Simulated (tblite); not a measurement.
## C5H8OSSi: geometry relaxation (part 1 of 2)

C5H8OSSi, SMILES C=C1C=C(SC)O[SiH2]1, computed with GFN2-xTB geometry optimisation, gas phase (tblite 0.8.0).

It belongs to a series of runs on one base structure; here: H on C replaced by SCH3.

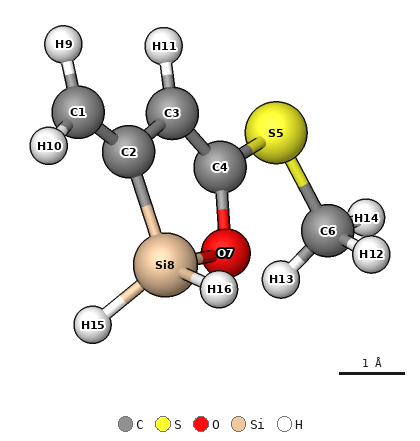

*The structure as given in the input (ball-and-stick view, seen at a tilt; atoms are numbered from 1 in the order of the input).*

Input
```
{"job": {"kind": "relax", "xc": "GFN2-xTB", "basis": "xTB"}, "charge": 0, "multiplicity": 1}
C     -2.963600     0.862500     0.661900
C     -1.746500     0.398700     0.436500
C     -0.480300     1.084000     0.691500
C      0.621300     0.395500     0.376100
S      2.197400     1.054800     0.616000
C      3.244900    -0.300700     0.045000
O      0.472000    -0.907000    -0.126900
Si    -1.173100    -1.244800    -0.211300
H     -3.128000     1.860300     1.061300
H     -3.862500     0.272300     0.456200
H     -0.475000     2.094000     1.083300
H      3.088400    -1.194900     0.662400
H      3.045400    -0.535500    -0.991200
H      4.302200    -0.002600     0.136200
H     -1.604300    -1.455400    -1.621100
H     -1.545900    -2.372200     0.696600
```

The first line tells a small driver script what to run in tblite; the rest is the geometry in Å.

Run as:
```bash
OMP_NUM_THREADS=1 python <driver script> task.json out
```

Output
```
step      E/eV     max force
  0    -648.07192    1.396
  1    -648.15872    0.768
  2    -648.18789    0.476
  3    -648.20171    0.276
  4    -648.21483    0.270
  5    -648.21992    0.262
  6    -648.22955    0.335
  7    -648.23908    0.219
  8    -648.24473    0.181
  9    -648.24905    0.151
 10    -648.25208    0.147
 11    -648.25472    0.154
 12    -648.25705    0.133
 13    -648.25896    0.123
 14    -648.26034    0.077
 15    -648.26142    0.089
 16    -648.26247    0.088
 17    -648.26358    0.082
 18    -648.26465    0.092
 19    -648.26572    0.081
 20    -648.26692    0.096
 21    -648.26828    0.109
 22    -648.26947    0.085
 23    -648.27023    0.062
 24    -648.27075    0.055
 25    -648.27135    0.068
 26    -648.27212    0.087
 27    -648.27283    0.078
 28    -648.27330    0.062
 29    -648.27362    0.061
 30    -648.27392    0.056
 31    -648.27421    0.051
 32    -648.27440    0.040
 33    -648.27452    0.038
 34    -648.27465    0.031
 35    -648.27481    0.038
 36    -648.27495    0.040
 37    -648.27503    0.025
 38    -648.27508    0.023
 39    -648.27513    0.023
 40    -648.27518    0.021
 41    -648.27524    0.019
 42    -648.27528    0.019
 43    -648.27532    0.021
 44    -648.27536    0.019
 45    -648.27539    0.014
 46    -648.27541    0.007
```

Trajectory as extended XYZ (Å, eV, eV/Å), 30 of the 47 frames kept, from step=0 to step=46
```
16
Properties=species:S:1:pos:R:3:forces:R:3 step=0 energy=-648.07192
C    -2.9636    0.8625    0.6619   -0.9110   0.3470   0.1510
C    -1.7465    0.3987    0.4365    1.0210   0.0590   0.1220
C    -0.4803    1.0840    0.6915   -0.9470   0.4590   0.0640
C     0.6213    0.3955    0.3761   -0.5180  -1.0450  -0.2880
S     2.1974    1.0548    0.6160    0.5530  -0.0030  -0.0390
C     3.2449   -0.3007    0.0450    0.7390  -0.5180   0.2240
O     0.4720   -0.9070   -0.1269   -0.4910   1.2190   0.4700
Si   -1.1731   -1.2448   -0.2113   -0.1650  -1.2050  -0.4520
H    -3.1280    1.8603    1.0613   -0.0040  -0.2150  -0.0800
H    -3.8625    0.2723    0.4562    0.5260   0.2930   0.0840
H    -0.4750    2.0940    1.0833    0.2240  -0.2220  -0.0770
H     3.0884   -1.1949    0.6624   -0.0810   0.3150  -0.1470
H     3.0454   -0.5355   -0.9912   -0.1790   0.0360  -0.1500
H     4.3022   -0.0026    0.1362   -0.5230   0.0780   0.0490
H    -1.6043   -1.4554   -1.6211    0.3760   0.0030   0.4460
H    -1.5459   -2.3722    0.6966    0.3810   0.3980  -0.3770
16
Properties=species:S:1:pos:R:3:forces:R:3 step=2 energy=-648.18789
C    -2.9691    0.8664    0.6632    0.0220   0.1300   0.0490
C    -1.7381    0.4020    0.4416    0.0240  -0.3610  -0.0690
C    -0.4955    1.0908    0.6902   -0.0930   0.1070  -0.0250
C     0.6015    0.3790    0.3736   -0.0920   0.4070   0.2300
S     2.2103    1.0515    0.6137   -0.0640  -0.2490  -0.1060
C     3.2620   -0.3146    0.0471   -0.0920  -0.1040  -0.2000
O     0.4564   -0.8774   -0.1154   -0.3800  -0.0440  -0.0090
Si   -1.1786   -1.2750   -0.2226   -0.0860   0.1310   0.0390
H    -3.1293    1.8570    1.0601   -0.0420   0.0090   0.0020
H    -3.8505    0.2788    0.4578    0.1260   0.0420   0.0030
H    -0.4679    2.0905    1.0822    0.1560   0.0370   0.0150
H     3.0857   -1.1883    0.6600   -0.0610  -0.1010   0.0930
H     3.0405   -0.5342   -0.9937   -0.0550   0.0050   0.0050
H     4.2910    0.0009    0.1383    0.1260   0.1400   0.0740
H    -1.5923   -1.4563   -1.6096    0.2490  -0.1040  -0.0250
H    -1.5336   -2.3621    0.6859    0.2630  -0.0440  -0.0770
16
Properties=species:S:1:pos:R:3:forces:R:3 step=3 energy=-648.20171
C    -2.9671    0.8684    0.6638    0.0290   0.0360   0.0170
C    -1.7388    0.3969    0.4416   -0.0200  -0.1760  -0.0220
C    -0.4984    1.0931    0.6892   -0.2250   0.1570   0.0310
C     0.5957    0.3844    0.3777    0.1230   0.1610   0.1030
S     2.2112    1.0464    0.6113   -0.1110  -0.1800  -0.0780
C     3.2631   -0.3187    0.0437   -0.0700  -0.0480  -0.0630
O     0.4470   -0.8733   -0.1137   -0.2420  -0.0250   0.0010
Si   -1.1811   -1.2779   -0.2238   -0.0420   0.2270   0.0670
H    -3.1303    1.8569    1.0601   -0.0190   0.0580   0.0180
H    -3.8466    0.2804    0.4581    0.0680   0.0210   0.0000
H    -0.4640    2.0908    1.0824    0.0970   0.0740   0.0270
H     3.0841   -1.1890    0.6613   -0.0370  -0.1080   0.0610
H     3.0387   -0.5338   -0.9939   -0.0460  -0.0390  -0.0880
H     4.2914    0.0040    0.1400    0.0670   0.0940   0.0490
H    -1.5858   -1.4583   -1.6080    0.2060  -0.1150  -0.1190
H    -1.5269   -2.3612    0.6827    0.2200  -0.1350  -0.0040
16
Properties=species:S:1:pos:R:3:forces:R:3 step=5 energy=-648.21992
C    -2.9639    0.8720    0.6653   -0.0530   0.0120   0.0190
C    -1.7417    0.3884    0.4431   -0.0730   0.2390   0.0800
C    -0.5098    1.1006    0.6884   -0.0190   0.1400   0.0910
C     0.5877    0.3951    0.3865    0.0410  -0.1530  -0.0740
S     2.2084    1.0326    0.6051   -0.0810   0.0300   0.0110
C     3.2641   -0.3278    0.0384   -0.0430  -0.0260   0.0230
O     0.4256   -0.8644   -0.1095    0.1230   0.0410   0.0290
Si   -1.1875   -1.2748   -0.2239   -0.0590   0.0670   0.0140
H    -3.1321    1.8597    1.0609    0.0290   0.0540   0.0120
H    -3.8384    0.2837    0.4585   -0.0840  -0.0360  -0.0110
H    -0.4548    2.0965    1.0845   -0.0450   0.0700   0.0200
H     3.0806   -1.1943    0.6646    0.0250  -0.0690  -0.0390
H     3.0340   -0.5361   -0.9997    0.0200  -0.0840  -0.0550
H     4.2917    0.0118    0.1443   -0.0940  -0.0170  -0.0050
H    -1.5659   -1.4671   -1.6119    0.1510  -0.1020  -0.1460
H    -1.5058   -2.3669    0.6779    0.1600  -0.1660   0.0320
16
Properties=species:S:1:pos:R:3:forces:R:3 step=6 energy=-648.22955
C    -2.9667    0.8753    0.6672   -0.0020   0.0030   0.0120
C    -1.7439    0.3917    0.4465   -0.1170   0.3030   0.0830
C    -0.5139    1.1070    0.6901    0.0350   0.1390   0.1110
C     0.5823    0.3982    0.3898    0.0240  -0.1770  -0.1020
S     2.2033    1.0258    0.6019   -0.0010   0.0970   0.0390
C     3.2627   -0.3335    0.0363   -0.0610  -0.0270  -0.0140
O     0.4187   -0.8591   -0.1065    0.1550   0.0170   0.0200
Si   -1.1934   -1.2689   -0.2228   -0.0490  -0.1160  -0.0350
H    -3.1317    1.8630    1.0617    0.0020   0.0700   0.0210
H    -3.8368    0.2843    0.4583   -0.1440  -0.0420  -0.0090
H    -0.4515    2.1035    1.0869   -0.0820   0.0280   0.0030
H     3.0797   -1.2003    0.6652    0.0440  -0.0270  -0.0890
H     3.0322   -0.5406   -1.0053    0.0590  -0.0780   0.0530
H     4.2888    0.0156    0.1465   -0.1520  -0.0630  -0.0270
H    -1.5491   -1.4761   -1.6202    0.1440  -0.0660  -0.0330
H    -1.4882   -2.3770    0.6769    0.1460  -0.0630  -0.0340
16
Properties=species:S:1:pos:R:3:forces:R:3 step=8 energy=-648.24473
C    -2.9762    0.8830    0.6721    0.0270   0.0190   0.0030
C    -1.7492    0.4090    0.4548   -0.0690   0.0180  -0.0350
C    -0.5171    1.1213    0.6975    0.0270   0.0040   0.0510
C     0.5723    0.3998    0.3923    0.0470  -0.0020  -0.0360
S     2.1947    1.0185    0.5982    0.0930   0.0800   0.0320
C     3.2555   -0.3439    0.0320   -0.0910   0.0200  -0.0130
O     0.4128   -0.8516   -0.1012    0.0100  -0.0460  -0.0100
Si   -1.2053   -1.2623   -0.2217    0.0620  -0.1260  -0.0270
H    -3.1320    1.8729    1.0643   -0.0900   0.0600   0.0280
H    -3.8415    0.2839    0.4579   -0.1100   0.0380   0.0240
H    -0.4500    2.1191    1.0920   -0.0700  -0.0180  -0.0100
H     3.0802   -1.2128    0.6611    0.0230   0.0040  -0.0980
H     3.0322   -0.5532   -1.0122    0.0520  -0.0540   0.1100
H     4.2756    0.0185    0.1487   -0.1110  -0.0890  -0.0450
H    -1.5111   -1.4954   -1.6359    0.1060  -0.0010   0.1470
H    -1.4486   -2.3979    0.6727    0.0940   0.0920  -0.1200
16
Properties=species:S:1:pos:R:3:forces:R:3 step=10 energy=-648.25208
C    -2.9818    0.8881    0.6747   -0.0220   0.0220  -0.0050
C    -1.7535    0.4169    0.4558    0.0210  -0.1330  -0.0600
C    -0.5168    1.1257    0.7031   -0.0310  -0.1040  -0.0420
C     0.5709    0.4009    0.3912    0.0170   0.0960   0.0340
S     2.1955    1.0202    0.5985    0.0160   0.0050   0.0000
C     3.2466   -0.3465    0.0308   -0.0360   0.0210   0.0220
O     0.4120   -0.8509   -0.0993    0.0090   0.0280   0.0080
Si   -1.2059   -1.2634   -0.2218    0.0970   0.0940   0.0340
H    -3.1378    1.8806    1.0671   -0.0860  -0.0190   0.0030
H    -3.8501    0.2870    0.4596   -0.0020   0.1110   0.0460
H    -0.4541    2.1257    1.0940   -0.0370  -0.0460  -0.0130
H     3.0816   -1.2190    0.6535   -0.0400  -0.0340  -0.0090
H     3.0349   -0.5629   -1.0103   -0.0300  -0.0300  -0.0200
H     4.2634    0.0140    0.1467    0.0310  -0.0390  -0.0260
H    -1.4875   -1.5046   -1.6353    0.0540   0.0010   0.0730
H    -1.4250   -2.4031    0.6643    0.0410   0.0260  -0.0480
16
Properties=species:S:1:pos:R:3:forces:R:3 step=11 energy=-648.25472
C    -2.9834    0.8905    0.6754   -0.0240   0.0110  -0.0100
C    -1.7557    0.4169    0.4547    0.0260  -0.0880  -0.0260
C    -0.5178    1.1254    0.7045   -0.0490  -0.0790  -0.0530
C     0.5711    0.4033    0.3914    0.0010   0.0760   0.0400
S     2.1968    1.0213    0.5988   -0.0230  -0.0060  -0.0040
C     3.2422   -0.3471    0.0308    0.0100  -0.0080   0.0150
O     0.4119   -0.8496   -0.0983    0.0620   0.0670   0.0170
Si   -1.2034   -1.2626   -0.2213    0.0830   0.1230   0.0410
H    -3.1426    1.8833    1.0683   -0.0520  -0.0450  -0.0080
H    -3.8538    0.2912    0.4615    0.0130   0.1050   0.0410
H    -0.4568    2.1265    1.0942   -0.0370  -0.0630  -0.0160
H     3.0811   -1.2220    0.6500   -0.0630  -0.0370   0.0270
H     3.0353   -0.5674   -1.0096   -0.0630  -0.0120  -0.0580
H     4.2591    0.0110    0.1451    0.0670  -0.0220  -0.0150
H    -1.4767   -1.5080   -1.6323    0.0300  -0.0020   0.0090
H    -1.4147   -2.4038    0.6592    0.0200  -0.0200   0.0000
16
Properties=species:S:1:pos:R:3:forces:R:3 step=13 energy=-648.25896
C    -2.9858    0.8946    0.6759    0.0000  -0.0140  -0.0120
C    -1.7598    0.4146    0.4527   -0.0100   0.0440   0.0400
C    -0.5226    1.1231    0.7048   -0.0300   0.0350  -0.0230
C     0.5715    0.4101    0.3936   -0.0050   0.0020   0.0200
S     2.1978    1.0230    0.5991   -0.0130   0.0010  -0.0020
C     3.2360   -0.3499    0.0303    0.0550  -0.0570  -0.0240
O     0.4159   -0.8431   -0.0955    0.1090   0.0570   0.0100
Si   -1.1954   -1.2571   -0.2190    0.0400  -0.0020   0.0030
H    -3.1529    1.8855    1.0700    0.0290  -0.0280  -0.0070
H    -3.8602    0.3032    0.4666   -0.0270   0.0220   0.0040
H    -0.4638    2.1241    1.0936   -0.0510  -0.0320  -0.0020
H     3.0765   -1.2287    0.6458   -0.0730   0.0030   0.0440
H     3.0322   -0.5752   -1.0107   -0.0810   0.0260  -0.0350
H     4.2551    0.0047    0.1418    0.0500  -0.0230  -0.0050
H    -1.4565   -1.5138   -1.6272    0.0060   0.0070  -0.0560
H    -1.3957   -2.4060    0.6508    0.0020  -0.0400   0.0450
16
Properties=species:S:1:pos:R:3:forces:R:3 step=14 energy=-648.26034
C    -2.9867    0.8957    0.6757    0.0050  -0.0190  -0.0080
C    -1.7612    0.4141    0.4528   -0.0190   0.0460   0.0350
C    -0.5249    1.1226    0.7040   -0.0040   0.0620  -0.0040
C     0.5716    0.4129    0.3951    0.0040  -0.0110   0.0090
S     2.1979    1.0236    0.5991    0.0230   0.0030  -0.0010
C     3.2353   -0.3521    0.0296    0.0350  -0.0470  -0.0290
O     0.4200   -0.8397   -0.0944    0.0690   0.0200   0.0000
Si   -1.1914   -1.2549   -0.2180    0.0300  -0.0640  -0.0170
H    -3.1557    1.8853    1.0704    0.0510   0.0000   0.0000
H    -3.8629    0.3080    0.4685   -0.0450  -0.0190  -0.0120
H    -0.4674    2.1222    1.0932   -0.0510   0.0140   0.0140
H     3.0730   -1.2308    0.6456   -0.0620   0.0240   0.0300
H     3.0290   -0.5770   -1.0120   -0.0690   0.0330  -0.0040
H     4.2555    0.0020    0.1405    0.0210  -0.0350  -0.0070
H    -1.4500   -1.5153   -1.6266    0.0080   0.0150  -0.0460
H    -1.3898   -2.4075    0.6491    0.0060  -0.0200   0.0390
16
Properties=species:S:1:pos:R:3:forces:R:3 step=16 energy=-648.26247
C    -2.9886    0.8960    0.6751    0.0020  -0.0220   0.0020
C    -1.7628    0.4142    0.4539    0.0060  -0.0360  -0.0160
C    -0.5276    1.1241    0.7023    0.0260   0.0310   0.0150
C     0.5723    0.4171    0.3977    0.0180   0.0120  -0.0020
S     2.1999    1.0246    0.5991    0.0620   0.0050   0.0000
C     3.2356   -0.3569    0.0275   -0.0340   0.0120  -0.0030
O     0.4290   -0.8347   -0.0931   -0.0450  -0.0270  -0.0070
Si   -1.1834   -1.2548   -0.2174    0.0100  -0.0650  -0.0220
H    -3.1566    1.8850    1.0709    0.0600   0.0220   0.0030
H    -3.8690    0.3136    0.4704   -0.0220  -0.0430  -0.0210
H    -0.4756    2.1212    1.0939   -0.0320   0.0760   0.0310
H     3.0644   -1.2322    0.6470   -0.0310   0.0340  -0.0010
H     3.0205   -0.5775   -1.0140   -0.0360   0.0220   0.0270
H     4.2574   -0.0044    0.1380   -0.0210  -0.0590  -0.0160
H    -1.4412   -1.5161   -1.6282    0.0200   0.0230  -0.0050
H    -1.3819   -2.4104    0.6493    0.0180   0.0150   0.0160
16
Properties=species:S:1:pos:R:3:forces:R:3 step=17 energy=-648.26358
C    -2.9897    0.8955    0.6748    0.0070  -0.0230   0.0040
C    -1.7635    0.4136    0.4543    0.0260  -0.0660  -0.0380
C    -0.5284    1.1261    0.7018    0.0240  -0.0030   0.0190
C     0.5730    0.4195    0.3991    0.0160   0.0300  -0.0040
S     2.2025    1.0253    0.5991    0.0460   0.0130   0.0040
C     3.2350   -0.3593    0.0262   -0.0620   0.0400   0.0150
O     0.4330   -0.8325   -0.0926   -0.0790  -0.0210   0.0010
Si   -1.1789   -1.2565   -0.2176   -0.0070  -0.0210  -0.0110
H    -3.1551    1.8854    1.0712    0.0560   0.0060  -0.0060
H    -3.8730    0.3154    0.4708    0.0150  -0.0330  -0.0160
H    -0.4811    2.1229    1.0953   -0.0180   0.0660   0.0230
H     3.0587   -1.2320    0.6479   -0.0180   0.0250  -0.0120
H     3.0146   -0.5771   -1.0145   -0.0210   0.0090   0.0260
H     4.2579   -0.0095    0.1363   -0.0300  -0.0650  -0.0220
H    -1.4357   -1.5160   -1.6297    0.0230   0.0220   0.0090
H    -1.3770   -2.4119    0.6502    0.0220   0.0230   0.0080
16
Properties=species:S:1:pos:R:3:forces:R:3 step=19 energy=-648.26572
C    -2.9907    0.8933    0.6744    0.0340  -0.0220  -0.0010
C    -1.7639    0.4100    0.4533    0.0430  -0.0270  -0.0280
C    -0.5295    1.1301    0.7023   -0.0050  -0.0370   0.0210
C     0.5750    0.4259    0.4016   -0.0060   0.0350  -0.0060
S     2.2093    1.0277    0.5995   -0.0380   0.0410   0.0160
C     3.2301   -0.3624    0.0246   -0.0630   0.0420   0.0260
O     0.4367   -0.8279   -0.0909   -0.0420   0.0290   0.0220
Si   -1.1710   -1.2603   -0.2186   -0.0360   0.0600   0.0160
H    -3.1492    1.8860    1.0712    0.0460  -0.0470  -0.0260
H    -3.8792    0.3175    0.4710    0.0810  -0.0060  -0.0030
H    -0.4929    2.1289    1.0986    0.0030  -0.0200  -0.0160
H     3.0463   -1.2309    0.6487   -0.0130  -0.0070  -0.0130
H     3.0018   -0.5765   -1.0144   -0.0100  -0.0120   0.0030
H     4.2567   -0.0234    0.1314   -0.0260  -0.0530  -0.0240
H    -1.4224   -1.5150   -1.6322    0.0160   0.0110   0.0080
H    -1.3647   -2.4140    0.6518    0.0160   0.0140   0.0040
16
Properties=species:S:1:pos:R:3:forces:R:3 step=21 energy=-648.26828
C    -2.9879    0.8886    0.6738    0.0480  -0.0050  -0.0110
C    -1.7618    0.4043    0.4504    0.0190   0.0690   0.0280
C    -0.5315    1.1331    0.7050   -0.0230  -0.0070   0.0130
C     0.5770    0.4357    0.4039   -0.0240  -0.0070  -0.0010
S     2.2144    1.0343    0.6014   -0.0950   0.0500   0.0180
C     3.2192   -0.3631    0.0243   -0.0150  -0.0120   0.0020
O     0.4376   -0.8200   -0.0869    0.0620   0.0500   0.0210
Si   -1.1647   -1.2617   -0.2189   -0.0150   0.0500   0.0170
H    -3.1381    1.8831    1.0692    0.0220  -0.0480  -0.0200
H    -3.8801    0.3189    0.4707    0.0840  -0.0160  -0.0030
H    -0.5066    2.1342    1.1012    0.0150  -0.0830  -0.0390
H     3.0302   -1.2299    0.6485   -0.0320  -0.0250  -0.0010
H     2.9855   -0.5765   -1.0134   -0.0240  -0.0130  -0.0100
H     4.2526   -0.0445    0.1237   -0.0230  -0.0050  -0.0100
H    -1.4049   -1.5129   -1.6342   -0.0020  -0.0020  -0.0050
H    -1.3485   -2.4148    0.6539    0.0030   0.0050   0.0000
16
Properties=species:S:1:pos:R:3:forces:R:3 step=22 energy=-648.26947
C    -2.9853    0.8860    0.6732    0.0340   0.0090  -0.0120
C    -1.7597    0.4025    0.4493    0.0030   0.0740   0.0410
C    -0.5327    1.1339    0.7066   -0.0130   0.0140   0.0040
C     0.5774    0.4407    0.4050   -0.0170  -0.0260   0.0050
S     2.2146    1.0389    0.6028   -0.0730   0.0290   0.0090
C     3.2130   -0.3632    0.0244   -0.0020  -0.0300  -0.0090
O     0.4391   -0.8151   -0.0845    0.0800   0.0250   0.0060
Si   -1.1620   -1.2609   -0.2186    0.0170   0.0170   0.0060
H    -3.1317    1.8803    1.0676    0.0030  -0.0150  -0.0030
H    -3.8780    0.3189    0.4704    0.0600  -0.0350  -0.0100
H    -0.5129    2.1349    1.1015    0.0210  -0.0600  -0.0280
H     3.0215   -1.2298    0.6484   -0.0420  -0.0190   0.0020
H     2.9769   -0.5767   -1.0130   -0.0330  -0.0070  -0.0050
H     4.2500   -0.0553    0.1195   -0.0290   0.0220   0.0010
H    -1.3969   -1.5115   -1.6351   -0.0070  -0.0050  -0.0010
H    -1.3410   -2.4146    0.6550   -0.0020   0.0090  -0.0070
```

Timing: the GFN2-xTB geometry optimisation behind this (16 atoms in its input) needed 0.27 s (wall time) on one thread of AMD EPYC 9R45, with a peak memory of 0.18 GiB. The host was shared with other jobs, which can slow a run.
